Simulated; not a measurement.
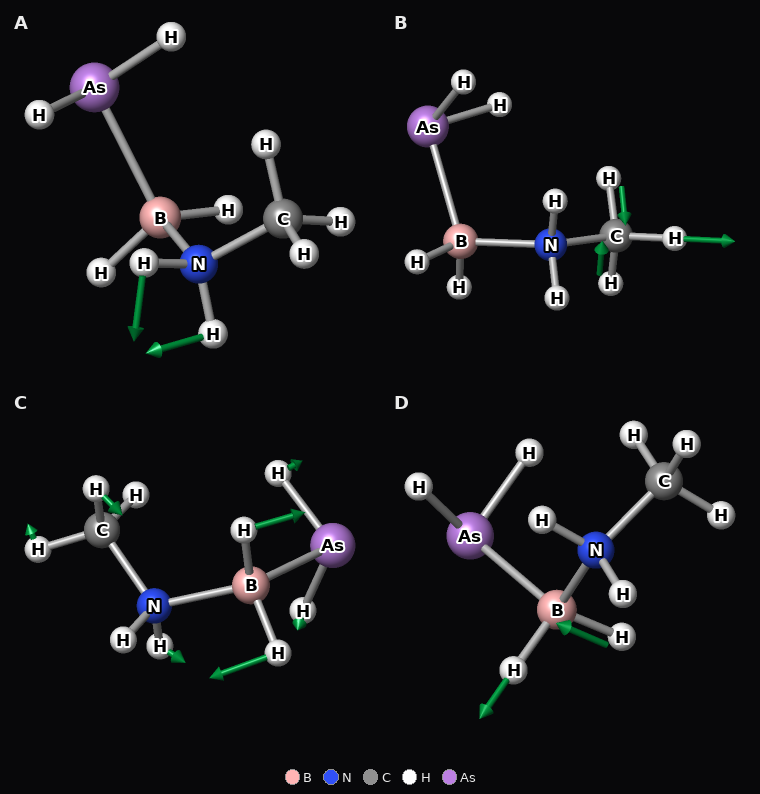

4 normal modes of one molecule or complex, as arrows. Harmonic vibrations computed with RKS PBE0-D4/def2-TZVP at a stationary point of the same level.

**Match the panels to the wavenumbers 956 cm⁻¹, 1640 cm⁻¹, 2518 cm⁻¹, 3163 cm⁻¹.**

A: 1640 cm⁻¹, H–N–H bending
B: 3163 cm⁻¹, out-of-phase stretching of 3 C–H bonds
C: 956 cm⁻¹, angle bending
D: 2518 cm⁻¹, out-of-phase stretching of 2 B–H bonds

The PBE0-D4/def2-TZVP vibrational analysis behind this (13 atoms in its input) took 91 s (wall time) on 8 threads of Arm Neoverse V2. The host was shared, so the time is rough. The program was a development build.
